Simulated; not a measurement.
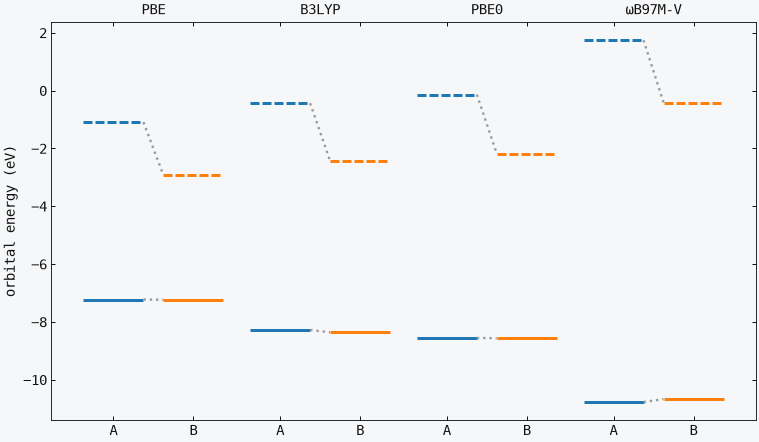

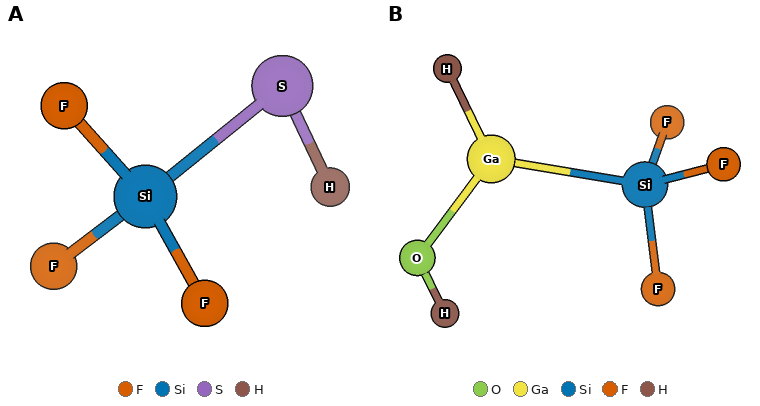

One change: A, SiHSF₃ (SMILES F[Si](F)(F)S), becomes B, GaSiH₂OF₃ (SMILES [OH][GaH][Si](F)(F)F). SH on Si is replaced by GaH₂O (bound through Ga). HOMO (solid) and LUMO (dashed) computed in def2-TZVPP at PBE0-D4/def2-TZVP geometries, both minima by their frequencies, gas phase. Empty levels above zero depend strongly on the basis.

### What does the change do to HOMO and LUMO?

PBE: the HOMO hardly moves, the LUMO falls by 1.84 eV, and the separation goes from 6.13 to 4.31 eV. B3LYP: the HOMO falls by 0.08 eV, the LUMO falls by 2.00 eV, and the separation goes from 7.84 to 5.93 eV. PBE0: the HOMO hardly moves, the LUMO falls by 2.05 eV, and the separation goes from 8.42 to 6.38 eV. ωB97M-V: the HOMO rises by 0.10 eV, the LUMO falls by 2.16 eV, and the separation goes from 12.51 to 10.26 eV.

### Do the functionals agree on the effect?

Not on every direction; the HOMO shift lies between −0.08 and 0.10 eV and the LUMO shift between −2.16 and −1.84 eV, while the separations themselves differ by up to 6.4 eV between functionals.
